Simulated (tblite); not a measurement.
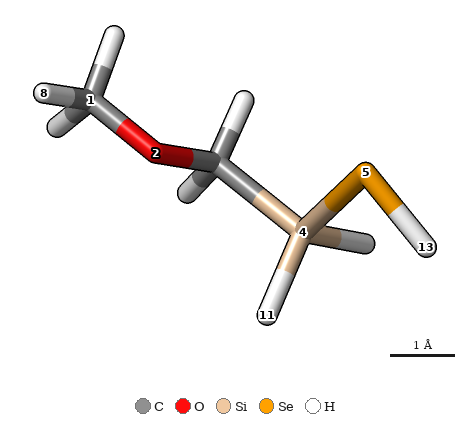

*The input geometry (stick view, seen at an oblique angle; atoms are numbered from 1 in the order of the input).*

Bond lengths as drawn: C–H 1.11 to 1.12 Å, C–O 1.39 to 1.41 Å, C–Si 1.85 Å, H–Se 1.53 Å, H–Si 1.46 to 1.48 Å and Se–Si 2.29 Å.

# Geometry relaxation, with input and output: C$_{2}$H$_{8}$OSeSi

- system: C$_{2}$H$_{8}$OSeSi, SMILES COC[SiH2][SeH]
- method: GFN2-xTB geometry optimisation, gas phase (tblite 0.8.0)

Input file:
```
{"job": {"xc": "GFN2-xTB", "basis": "xTB", "kind": "relax"}, "charge": 0, "multiplicity": 1}
C     -2.166700     0.562000     0.564800
O     -0.923800    -0.052100     0.704000
C     -0.158600     0.126300    -0.461300
Si     1.497100    -0.677100    -0.259500
Se     2.598100     0.280000     1.503900
H     -2.072000     1.661700     0.414300
H     -2.751700     0.116700    -0.275800
H     -2.752200     0.413600     1.500700
H     -0.661900    -0.349400    -1.336800
H      0.004100     1.209600    -0.658900
H      1.308900    -2.119900     0.016300
H      2.282700    -0.517200    -1.478500
H      3.791800    -0.653600     1.286200
```

The first line tells a small driver script what to run in tblite; the rest is the geometry in Å.

Launch command:
```bash
OMP_NUM_THREADS=1 python <driver script> task.json out
```

Output:
```
step      E/eV     max force
  0    -471.55819    1.433
  1    -471.64632    0.841
  2    -471.69022    0.353
  3    -471.69742    0.249
  4    -471.70339    0.187
  5    -471.70708    0.203
  6    -471.71134    0.209
  7    -471.71355    0.129
  8    -471.71535    0.112
  9    -471.71714    0.122
 10    -471.71931    0.128
 11    -471.72130    0.114
 12    -471.72269    0.095
 13    -471.72372    0.107
 14    -471.72504    0.137
 15    -471.72695    0.137
 16    -471.72910    0.135
 17    -471.73085    0.089
 18    -471.73205    0.101
 19    -471.73312    0.102
 20    -471.73460    0.109
 21    -471.73660    0.128
 22    -471.73879    0.157
 23    -471.74081    0.145
 24    -471.74254    0.141
 25    -471.74390    0.126
 26    -471.74507    0.085
 27    -471.74624    0.097
 28    -471.74739    0.100
 29    -471.74848    0.088
 30    -471.74941    0.093
 31    -471.75014    0.088
 32    -471.75077    0.074
 33    -471.75130    0.054
 34    -471.75165    0.043
 35    -471.75188    0.037
 36    -471.75188    0.037
 37    -471.75198    0.027
 38    -471.75227    0.032
 39    -471.75235    0.032
 40    -471.75263    0.037
 41    -471.75281    0.040
 42    -471.75307    0.046
 43    -471.75336    0.047
 44    -471.75377    0.045
 45    -471.75430    0.059
 46    -471.75500    0.067
 47    -471.75590    0.092
 48    -471.75713    0.117
 49    -471.75875    0.126
 50    -471.76088    0.114
 51    -471.76365    0.167
 52    -471.76714    0.233
 53    -471.77132    0.254
 54    -471.77593    0.205
 55    -471.78056    0.160
 56    -471.77775    0.472
 57    -471.78624    0.203
 58    -471.78846    0.138
 59    -471.79121    0.095
 60    -471.79489    0.139
 61    -471.79666    0.139
 62    -471.79955    0.114
 63    -471.80180    0.112
 64    -471.80383    0.140
 65    -471.80507    0.106
 66    -471.80613    0.091
 67    -471.80727    0.076
 68    -471.80855    0.095
 69    -471.80975    0.092
 70    -471.81061    0.072
 71    -471.81179    0.083
 72    -471.81294    0.084
 73    -471.81391    0.083
 74    -471.81465    0.075
 75    -471.81548    0.076
 76    -471.81648    0.085
 77    -471.81746    0.072
 78    -471.81823    0.075
 79    -471.81885    0.063
 80    -471.81940    0.055
 81    -471.81989    0.054
 82    -471.82028    0.058
 83    -471.82055    0.046
 84    -471.82077    0.041
 85    -471.82102    0.049
 86    -471.82130    0.052
 87    -471.82158    0.043
 88    -471.82183    0.042
 89    -471.82209    0.040
 90    -471.82238    0.046
 91    -471.82274    0.058
 92    -471.82317    0.054
 93    -471.82363    0.064
 94    -471.82403    0.055
 95    -471.82436    0.050
 96    -471.82476    0.055
 97    -471.82540    0.078
 98    -471.82651    0.112
 99    -471.82778    0.109
100    -471.82864    0.068
101    -471.82902    0.078
102    -471.82940    0.059
103    -471.82968    0.056
104    -471.83047    0.060
105    -471.83159    0.077
106    -471.83247    0.070
107    -471.83326    0.052
108    -471.83333    0.105
109    -471.83376    0.037
110    -471.83389    0.034
111    -471.83406    0.034
112    -471.83430    0.040
113    -471.83441    0.034
114    -471.83459    0.031
115    -471.83471    0.030
116    -471.83486    0.029
117    -471.83497    0.030
118    -471.83505    0.022
119    -471.83509    0.017
120    -471.83513    0.020
121    -471.83519    0.024
122    -471.83527    0.024
123    -471.83534    0.019
124    -471.83540    0.017
125    -471.83544    0.016
126    -471.83547    0.018
127    -471.83551    0.020
128    -471.83557    0.020
129    -471.83563    0.017
130    -471.83569    0.016
131    -471.83573    0.021
132    -471.83576    0.013
133    -471.83579    0.009
134    -471.83581    0.008
135    -471.83582    0.006
136    -471.83583    0.006
137    -471.83583    0.006
138    -471.83584    0.006
139    -471.83585    0.008
140    -471.83586    0.010
141    -471.83587    0.009
142    -471.83588    0.006
143    -471.83589    0.006
144    -471.83589    0.004
145    -471.83589    0.004
146    -471.83590    0.005
147    -471.83590    0.005
148    -471.83590    0.004
149    -471.83590    0.005
150    -471.83591    0.004
151    -471.83591    0.004
```

Trajectory as extended XYZ (Å, eV, eV/Å), 12 frames, from step=0 to step=151:
```
13
Properties=species:S:1:pos:R:3:forces:R:3 step=0 energy=-471.55819
C    -2.1667    0.5620    0.5648   -1.0200   0.2220   0.4570
O    -0.9238   -0.0521    0.7040   -0.0010   0.1230  -0.1900
C    -0.1586    0.1263   -0.4613   -0.4490   0.4170  -0.4730
Si    1.4971   -0.6771   -0.2595    0.8790  -0.9970   0.5350
Se    2.5981    0.2800    1.5039    0.7320  -0.8240  -0.3890
H    -2.0720    1.6617    0.4143    0.0120  -0.4940  -0.1000
H    -2.7517    0.1167   -0.2758    0.3500   0.2990   0.3370
H    -2.7522    0.4136    1.5007    0.4910  -0.0460  -0.5080
H    -0.6619   -0.3494   -1.3368    0.0640   0.5190   0.3320
H     0.0041    1.2096   -0.6589   -0.4000  -0.3360  -0.1350
H     1.3089   -2.1199    0.0163    0.0750   0.2970  -0.0200
H     2.2827   -0.5172   -1.4785    0.0700   0.0800  -0.0850
H     3.7918   -0.6536    1.2862   -0.8030   0.7410   0.2390
13
Properties=species:S:1:pos:R:3:forces:R:3 step=13 energy=-471.72372
C    -2.1833    0.5682    0.5804   -0.0230  -0.0030   0.0370
O    -0.9152   -0.0242    0.6716    0.0140  -0.0280   0.0140
C    -0.1567    0.1525   -0.5015   -0.0020  -0.0080  -0.0060
Si    1.4996   -0.7466   -0.2587    0.0540  -0.0220   0.0110
Se    2.6020    0.2184    1.4800   -0.0760   0.0500   0.0570
H    -2.1005    1.6514    0.4203   -0.0120  -0.0100   0.0080
H    -2.7588    0.1344   -0.2488   -0.0010   0.0110   0.0250
H    -2.6966    0.3772    1.5207    0.0160  -0.0060   0.0040
H    -0.6910   -0.2788   -1.3620    0.0330   0.0740  -0.0040
H    -0.0244    1.2275   -0.7008    0.0380  -0.0640  -0.0590
H     1.3245   -2.1670    0.0371   -0.0560   0.0440  -0.0280
H     2.3056   -0.5344   -1.4623    0.0190  -0.0430  -0.0410
H     3.7904   -0.5781    1.3435   -0.0050   0.0050  -0.0170
13
Properties=species:S:1:pos:R:3:forces:R:3 step=27 energy=-471.74624
C    -2.1398    0.5520    0.6170    0.0590  -0.0270   0.0010
O    -0.8522   -0.0094    0.6194    0.0360  -0.0050   0.0360
C    -0.1218    0.1825   -0.5725   -0.0450  -0.0140  -0.0050
Si    1.4897   -0.7846   -0.2930   -0.0680   0.0360  -0.0380
Se    2.4183    0.2090    1.5162    0.0770   0.0080   0.0590
H    -2.1055    1.6406    0.4829    0.0330  -0.0200   0.0000
H    -2.7621    0.1189   -0.1768    0.0380  -0.0030  -0.0190
H    -2.5758    0.3158    1.5859   -0.0130   0.0310   0.0030
H    -0.6736   -0.2160   -1.4316   -0.0590   0.0090  -0.0500
H     0.0475    1.2523   -0.7585   -0.0130  -0.0070  -0.0030
H     1.1945   -2.1794    0.0069   -0.0160  -0.0540  -0.0030
H     2.3691   -0.6572   -1.4553    0.0260   0.0140   0.0020
H     3.7073   -0.4240    1.3789   -0.0550   0.0320   0.0150
13
Properties=species:S:1:pos:R:3:forces:R:3 step=41 energy=-471.75281
C    -2.1048    0.5444    0.6307    0.0080  -0.0040   0.0140
O    -0.8187   -0.0135    0.6131    0.0170   0.0140  -0.0040
C    -0.1252    0.1842   -0.5995    0.0070  -0.0160  -0.0230
Si    1.4744   -0.7943   -0.3121    0.0200   0.0060   0.0120
Se    2.3470    0.2004    1.5313    0.0020  -0.0060   0.0160
H    -2.0670    1.6325    0.4951   -0.0060  -0.0040   0.0040
H    -2.7322    0.1108   -0.1590    0.0110   0.0110  -0.0040
H    -2.5319    0.3094    1.6031   -0.0200   0.0250   0.0240
H    -0.7061   -0.2028   -1.4452   -0.0150  -0.0160  -0.0250
H     0.0466    1.2539   -0.7825   -0.0160  -0.0030   0.0020
H     1.1474   -2.1846   -0.0168    0.0050  -0.0300  -0.0150
H     2.4024   -0.6736   -1.4359    0.0030   0.0150  -0.0090
H     3.6637   -0.3663    1.3974   -0.0160   0.0070   0.0080
13
Properties=species:S:1:pos:R:3:forces:R:3 step=54 energy=-471.77593
C    -2.0463    0.6512    0.6850    0.1240  -0.0670  -0.0160
O    -0.7832    0.0342    0.6348    0.1150   0.0050   0.0190
C    -0.1753    0.0469   -0.6428   -0.0620   0.0110   0.0100
Si    1.5118   -0.8008   -0.3749   -0.0700  -0.0470  -0.0750
Se    2.1053    0.0009    1.6505    0.0650   0.0490   0.0930
H    -1.9618    1.7344    0.5081   -0.0630  -0.1430  -0.0560
H    -2.7106    0.1962   -0.0632   -0.0280   0.1430   0.0610
H    -2.4484    0.4780    1.6854    0.0810   0.0130  -0.1040
H    -0.7988   -0.4852   -1.3755    0.0190  -0.0230   0.0630
H    -0.0681    1.0768   -1.0139    0.0100  -0.0130   0.0650
H     1.3814   -2.2599   -0.3340   -0.0160   0.0660  -0.0040
H     2.4583   -0.4007   -1.4144    0.0260   0.0140  -0.0100
H     3.5314   -0.2715    1.5745   -0.2000  -0.0080  -0.0450
13
Properties=species:S:1:pos:R:3:forces:R:3 step=68 energy=-471.80855
C    -1.9567    0.7081    0.7176    0.0250  -0.0090   0.0220
O    -0.7202    0.0521    0.6432    0.0250  -0.0430  -0.0120
C    -0.2096   -0.0575   -0.6680    0.0120   0.0190  -0.0390
Si    1.5351   -0.7786   -0.4368    0.0620  -0.0390   0.0570
Se    1.8692   -0.1018    1.6927   -0.0090   0.0290  -0.0430
H    -1.8550    1.7729    0.4745   -0.0080   0.0020  -0.0570
H    -2.6748    0.2484    0.0285   -0.0510   0.0170   0.0310
H    -2.3101    0.6077    1.7414   -0.0020  -0.0160   0.0240
H    -0.8570   -0.6918   -1.2862   -0.0100   0.0060   0.0200
H    -0.1669    0.9291   -1.1434   -0.0470   0.0680  -0.0470
H     1.5313   -2.2377   -0.5540    0.0130   0.0100  -0.0020
H     2.5058   -0.1933   -1.3624   -0.0240  -0.0020   0.0010
H     3.3045   -0.2572    1.6725    0.0150  -0.0420   0.0470
13
Properties=species:S:1:pos:R:3:forces:R:3 step=82 energy=-471.82028
C    -1.9320    0.7133    0.7306   -0.0210   0.0050   0.0010
O    -0.7061    0.0451    0.6173   -0.0090   0.0200  -0.0160
C    -0.2192   -0.0717   -0.7035    0.0190   0.0130   0.0060
Si    1.5478   -0.7502   -0.4551   -0.0080  -0.0030  -0.0330
Se    1.8188   -0.0694    1.6783    0.0090  -0.0120   0.0260
H    -1.8426    1.7633    0.4235    0.0070  -0.0110  -0.0190
H    -2.7012    0.2303    0.1155   -0.0020  -0.0170   0.0230
H    -2.2160    0.6663    1.7800   -0.0170   0.0070   0.0050
H    -0.8612   -0.7383   -1.2949    0.0340   0.0370   0.0290
H    -0.2196    0.9102   -1.1964    0.0040  -0.0350  -0.0100
H     1.5819   -2.2063   -0.5885    0.0050  -0.0110   0.0120
H     2.5104   -0.1417   -1.3731   -0.0070   0.0170  -0.0060
H     3.2345   -0.3504    1.7859   -0.0150  -0.0120  -0.0190
13
Properties=species:S:1:pos:R:3:forces:R:3 step=96 energy=-471.82476
C    -1.9368    0.7204    0.7286    0.0200  -0.0170  -0.0080
O    -0.6941    0.0837    0.6165    0.0290   0.0060   0.0320
C    -0.2126   -0.0618   -0.7024    0.0060  -0.0140   0.0260
Si    1.5555   -0.7359   -0.4574    0.0020   0.0390   0.0150
Se    1.8056   -0.1000    1.6949    0.0280  -0.0200  -0.0430
H    -1.8890    1.7479    0.3461   -0.0190  -0.0090  -0.0050
H    -2.7099    0.1700    0.1789   -0.0110   0.0020   0.0030
H    -2.1797    0.7350    1.7896   -0.0220   0.0210  -0.0150
H    -0.8486   -0.7486   -1.2731   -0.0340   0.0310  -0.0140
H    -0.2169    0.9072   -1.2189   -0.0150  -0.0320  -0.0190
H     1.6230   -2.1909   -0.5941   -0.0090   0.0050  -0.0240
H     2.4903   -0.0903   -1.3813    0.0170  -0.0140   0.0270
H     3.2088   -0.4363    1.7920    0.0090   0.0030   0.0240
13
Properties=species:S:1:pos:R:3:forces:R:3 step=109 energy=-471.83376
C    -1.9349    0.7571    0.7193   -0.0120  -0.0080  -0.0030
O    -0.6355    0.2422    0.6314    0.0140   0.0060  -0.0180
C    -0.2156   -0.0672   -0.6799   -0.0040  -0.0030  -0.0220
Si    1.5772   -0.6921   -0.4726    0.0070   0.0280   0.0080
Se    1.7844   -0.2416    1.7261   -0.0020  -0.0090   0.0280
H    -2.0417    1.6632    0.1093    0.0090   0.0090   0.0160
H    -2.6718    0.0175    0.3812   -0.0070   0.0010   0.0080
H    -2.1119    0.9986    1.7664    0.0140  -0.0180  -0.0290
H    -0.8753   -0.8197   -1.1306    0.0050   0.0010   0.0210
H    -0.2637    0.8274   -1.3149   -0.0150  -0.0070  -0.0090
H     1.7132   -2.1167   -0.7827   -0.0200   0.0150   0.0150
H     2.5067    0.0844   -1.2953    0.0050  -0.0070   0.0000
H     3.1646   -0.6525    1.8617    0.0070  -0.0080  -0.0140
13
Properties=species:S:1:pos:R:3:forces:R:3 step=123 energy=-471.83534
C    -1.9327    0.7629    0.7168   -0.0100  -0.0020  -0.0010
O    -0.6267    0.2663    0.6224   -0.0070  -0.0080   0.0070
C    -0.2171   -0.0685   -0.6859   -0.0050   0.0090   0.0070
Si    1.5800   -0.6782   -0.4700   -0.0060   0.0110   0.0080
Se    1.7813   -0.2645    1.7378    0.0090   0.0050  -0.0100
H    -2.0532    1.6689    0.1091   -0.0020  -0.0010   0.0110
H    -2.6644    0.0149    0.3846    0.0150   0.0040  -0.0010
H    -2.1052    1.0001    1.7652    0.0070  -0.0030  -0.0150
H    -0.8717   -0.8414   -1.1087    0.0020   0.0070   0.0070
H    -0.2858    0.8096   -1.3411    0.0070  -0.0100  -0.0140
H     1.7035   -2.1016   -0.7873    0.0070  -0.0050  -0.0010
H     2.5209    0.0986   -1.2789   -0.0070  -0.0010   0.0030
H     3.1666   -0.6667    1.8556   -0.0110  -0.0070  -0.0020
13
Properties=species:S:1:pos:R:3:forces:R:3 step=137 energy=-471.83583
C    -1.9289    0.7745    0.7153    0.0020  -0.0020   0.0000
O    -0.6117    0.3104    0.6130    0.0010  -0.0010   0.0010
C    -0.2191   -0.0728   -0.6870    0.0010   0.0010   0.0030
Si    1.5839   -0.6643   -0.4719    0.0010  -0.0020   0.0010
Se    1.7711   -0.2853    1.7424   -0.0020  -0.0010  -0.0010
H    -2.0852    1.6584    0.0842    0.0000   0.0020   0.0000
H    -2.6444   -0.0031    0.4195   -0.0010  -0.0010  -0.0060
H    -2.0884    1.0380    1.7591   -0.0010   0.0030  -0.0010
H    -0.8755   -0.8654   -1.0684    0.0010  -0.0020   0.0030
H    -0.3001    0.7758   -1.3783   -0.0040   0.0020   0.0010
H     1.7328   -2.0794   -0.8161    0.0010   0.0030   0.0010
H     2.5186    0.1420   -1.2583   -0.0020   0.0010  -0.0060
H     3.1426   -0.7282    1.8661    0.0030  -0.0020   0.0030
13
Properties=species:S:1:pos:R:3:forces:R:3 step=151 energy=-471.83591
C    -1.9279    0.7766    0.7145    0.0010   0.0010  -0.0010
O    -0.6107    0.3122    0.6145   -0.0010  -0.0040   0.0000
C    -0.2199   -0.0754   -0.6846    0.0020   0.0000  -0.0010
Si    1.5849   -0.6623   -0.4728    0.0010   0.0000  -0.0010
Se    1.7706   -0.2875    1.7422    0.0000   0.0030   0.0020
H    -2.0813    1.6628    0.0856   -0.0010   0.0000   0.0010
H    -2.6424    0.0002    0.4130   -0.0010   0.0020   0.0010
H    -2.0907    1.0371    1.7585   -0.0030   0.0010  -0.0010
H    -0.8752   -0.8713   -1.0609    0.0000   0.0000   0.0010
H    -0.3052    0.7703   -1.3789   -0.0020   0.0000  -0.0020
H     1.7375   -2.0762   -0.8187    0.0010  -0.0040   0.0000
H     2.5146    0.1462   -1.2630    0.0000   0.0020   0.0020
H     3.1412   -0.7323    1.8701    0.0030  -0.0020  -0.0010
```

Results in brief:

- outcome: converged
- total energy: −471.8359 eV
- hardware: 1 CPU thread, shared host
- wall time: 0.83 s
- peak memory: 0.19 GiB

Hardware: one thread of AMD EPYC 7R13. The machine was shared with other jobs.
